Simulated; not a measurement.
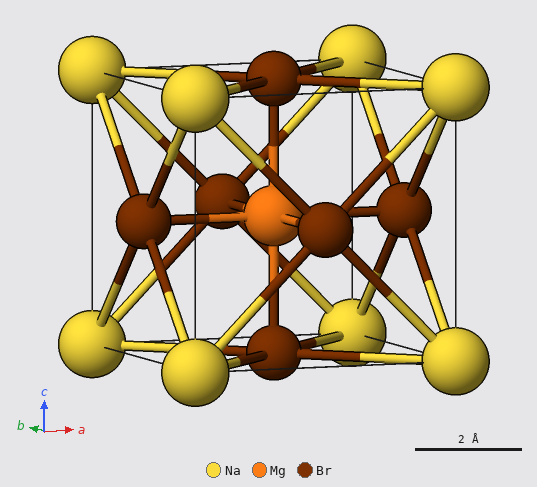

Ball-and-stick representation of a periodic structure, projected slightly off an axis. The edges of the unit cell are marked.

NaMgBr3, a = 5.321 Å, b = 5.321 Å, c = 5.241 Å, α = 90.00°, β = 90.00°, γ = 90.00°. Strictly the space group is P4/mmm (No. 123, within 0.01 Å). It is a distorted form of a primitive cubic structure, space group Pm-3m (No. 221) within 0.25 Å: cubic perovskite. The model was built from a structure type filled with these elements by a generator (whether the compound takes this form wasn't checked). The cell was then strained or its atoms displaced on purpose. A calculation with the program used it as input.

This one geometry was computed with an electronic-structure code (DFT, plane waves, PAW) at three levels of theory: PBE, HSE06 and r2SCAN. It was relaxed with r2SCAN and then strained.

How does the band gap change with the level of theory?

PBE: a gap of 2.78 eV, indirect; r2SCAN: a gap of 3.61 eV, indirect; HSE06: a gap of 3.97 eV, indirect.

Collect the results in a table.

| level | cutoff (eV) | k-mesh of the run's cell | gap (eV) | pressure (GPa) |
| --- | --- | --- | --- | --- |
| PBE | 420 | 6×6×6 | 2.78 | 0.3 |
| HSE06 | 420 | 4×4×4 | 3.97 | -0.3 |
| r2SCAN | 500 | 6×6×6 | 3.61 | -0.4 |

Gaps are taken on the k-mesh, the band path or extra points of each run.

Wall time of the runs with 5 atoms in the input: PBE single point, 2.1 s; r2SCAN single point, 5 s; HSE06 single point, 36 s. They ran on 4 threads of Arm Neoverse V2. Launch command: `dft run input.yaml --threads 4 --pin off --max-ram 4608MiB --backend cpu --events-out ev --progress --plain --runs-dir out`. The times give a sense of scale, and aren't a controlled comparison. The hosts were shared, and the program was a development build.
